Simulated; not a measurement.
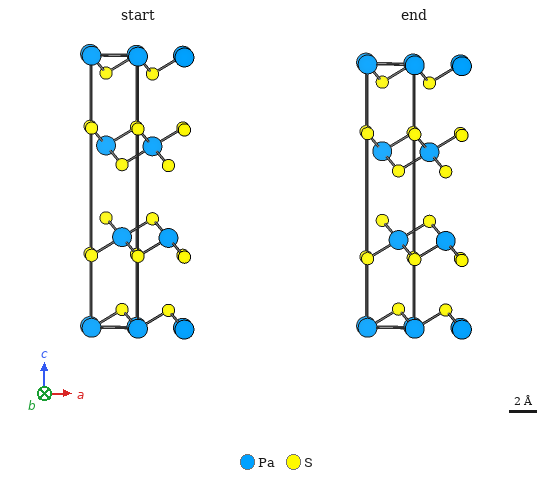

The structure of crystalline PaS2 (built on the CdCl2 type) (coarse preliminary run) before (left) and after (right) a relaxation, at one scale.

The picture is a ball-and-stick view of the conventional cell (3 times the calculation's cell), repeated 2 × 1 × 1 with one cell outlined, seen from a free direction. Lengths and directions refer to the drawn axes.

Case: volume 30.291 Å^3/atom.

All numbers below come from an electronic-structure code, DFT PBEsol, scalar-relativistic, plane waves, PAW. Settings: plane-wave cutoff 420 eV; k-point mesh 6 × 6 × 6; occupations gaussian; smearing width 0.05 eV; collinear spin; cell relaxed at fixed volume; force threshold 0.04 eV/Å; at most 40 steps.

**Summarise the run.**

After 2 accepted moves (4 points after the start) the energy has fallen by 18.7 meV per atom. The largest force component goes from 0.54 to 0.018 eV/Å. Pressure: 3.54 GPa at the start and −0.28 GPa at the end. The line search rejected the trial step at point 1 of the run, counted from 0. The SCF was repeated once at an unchanged geometry on a basis and grid sized afresh for the cell, which shifted the energy by less than 0.05 meV per atom at most. The largest moves relative to the cell, 0.071 Å, are those of S atoms. Pa stays in place. The drawn cell changes at constant volume: a = b 3.936 → 4.000 Å (+1.6 %), c 20.324 → 19.673 Å (−3.2 %). Among the contacts that change: Pa–S 2.651 → 2.697 Å. The space group stays R-3m (No. 166).

The PBEsol fixed-volume relaxation behind this (3 atoms in its input) took 28 s of wall time on 4 threads (processor not recorded). The program was a development build.
